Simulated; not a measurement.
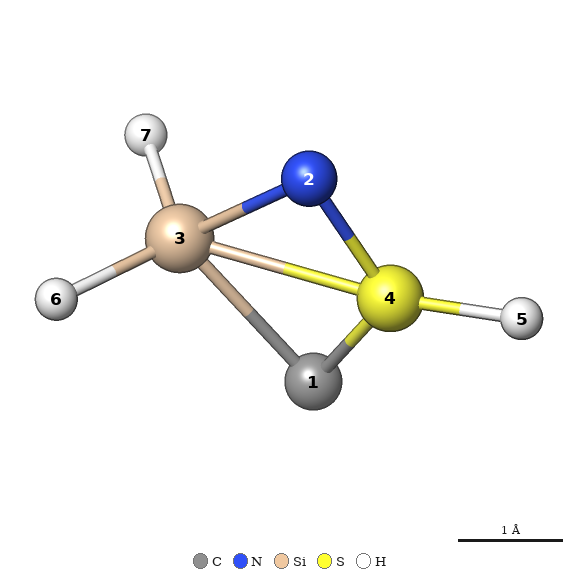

The view is orthographic, and the bar gives the scale. The computed structure is the end point of a PBE0-D4/def2-TZVP optimisation. No frequency run is at hand to confirm it as a minimum.

Write Cartesian coordinates in Å in the frame of the picture: x to the right, y up, z towards the viewer, origin at the mean of the atomic positions.

```xyz
7
CH3NSSi
C    0.38  -1.14  -0.88
N    0.34   0.83   0.96
Si  -0.91   0.25  -0.23
S    1.13  -0.33   0.27
H    2.40  -0.53   0.74
H   -2.11  -0.34   0.41
H   -1.24   1.25  -1.27
```

Timing: the PBE0-D4/def2-TZVP run behind this (7 atoms in its input) took 32 s on 2 threads of Arm Neoverse V2. The host was shared, and the program was a development build.
